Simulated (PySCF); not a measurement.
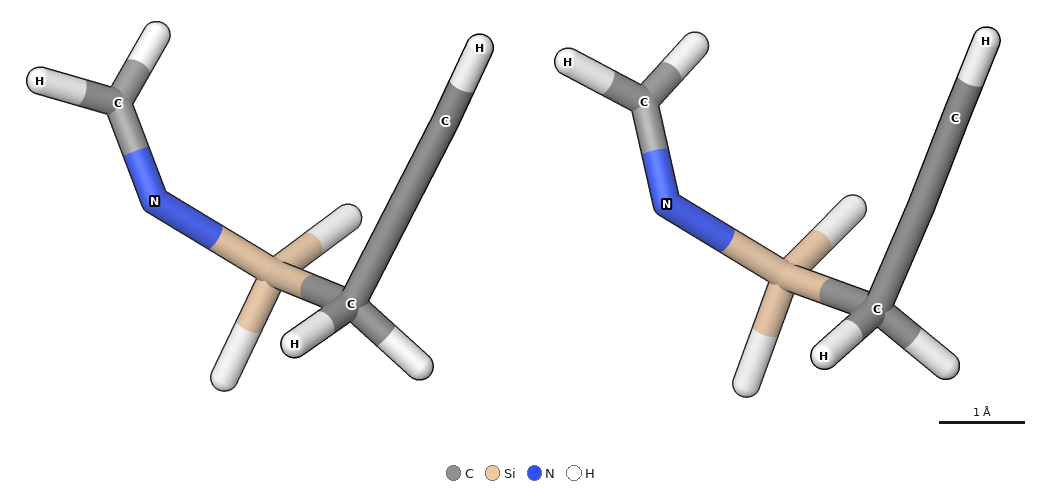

Two geometries of C4H7NSi, drawn at one scale. One is the start of a relaxation, the other its converged end. Style: stick. Shown at a tilt.

Level of theory: PBE0-D3(BJ)/def2-SVP geometry optimisation, gas phase in PySCF 2.14.0, density-fitted response routines. 

Question: Which geometry has the lower energy?

Answer: The right one is the relaxed one. The start comes from GFN2-xTB. Its atoms were then displaced at random by about 0.01 Å. The largest move after the best rigid fit is that of an H atom, 0.26 Å. By element the largest moves are H 0.26 Å, N 0.17 Å, C 0.13 Å, Si 0.12 Å. Near-neighbour distances that change, for instance: H–Si 1.466 → 1.500 Å, C–Si 1.862 → 1.894 Å, C–H 1.079 → 1.107 Å, C–H 1.050 → 1.074 Å. Bond angles that change, for instance: Si–N–C 136.4° → 125.1°, N–Si–H 101.8° → 108.0°, N–Si–H 117.8° → 113.1°. The energy falls by 3.41 kcal/mol in 6 geometry steps. The run took 63 s on 1 thread of Arm Neoverse V1 (shared host).
